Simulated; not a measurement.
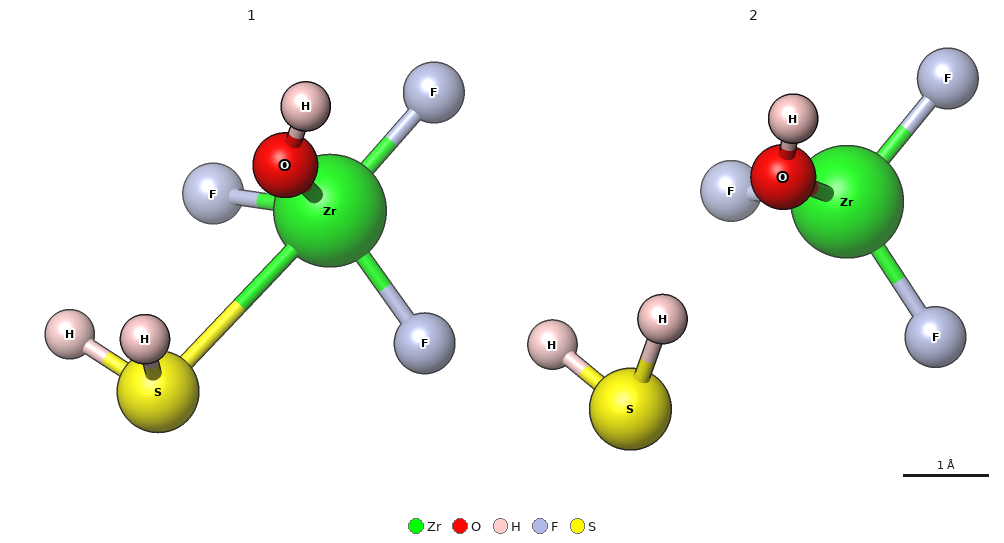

Two geometries of ZrH3SOF3, drawn at one scale. One is the start of a relaxation, the other its converged end. Style: ball-and-stick. Shown from a free direction.

These are results of an electronic-structure code, RKS revPBE-D4/def2-SVP, not measurements. Settings: no spin polarisation; force threshold 0.03 eV/Å; at most 50 steps.

### Which of the two is the end point?

Structure 1 is the relaxed one. The run was meant to prepare an end point of a later path (reaction) calculation, from a guessed geometry; whether the relaxed structure still is that end point isn't judged here. The largest move after the best rigid fit is that of the S atom, 0.50 Å. Largest moves by element: S 0.50 Å, H 0.32 Å, Zr 0.23 Å, F 0.22 Å, O 0.16 Å. Some distances before and after: S–Zr 3.743 → 3.062 Å, O–Zr 2.031 → 1.959 Å, H–S 1.386 → 1.362 Å, F–Zr 1.922 → 1.938 Å. New bonds form, among them: S–Zr (3.74 → 3.06 Å). Among the angles between lasting bonds that change: O–Zr–F 106.2° → 101.4°, F–Zr–F 106.7° → 102.1°, F–Zr–F 113.6° → 118.0°. The energy falls by 20.2 kJ/mol in 7 accepted moves (9 points after the start). The largest force component goes from 1.4 to 0.016 eV/Å. The line search rejected the trial steps at points 3, 8 of the run, counted from 0.

Limits of the set-up: the start holds two separate molecules, 2.2 Å apart at their closest, whose relative position is a soft coordinate.

Run time: a run of the revPBE-D4/def2-SVP relaxation behind this (9 atoms in its input) took 23 s of wall time on 4 threads of Arm Neoverse V1, with a peak memory of 0.18 GiB. The command was `dft run input.yaml --threads 4 --pin off --max-ram 5120MiB --backend cpu --events-out ev --progress --plain --runs-dir out`. The host was shared with other jobs. The program was a development build.
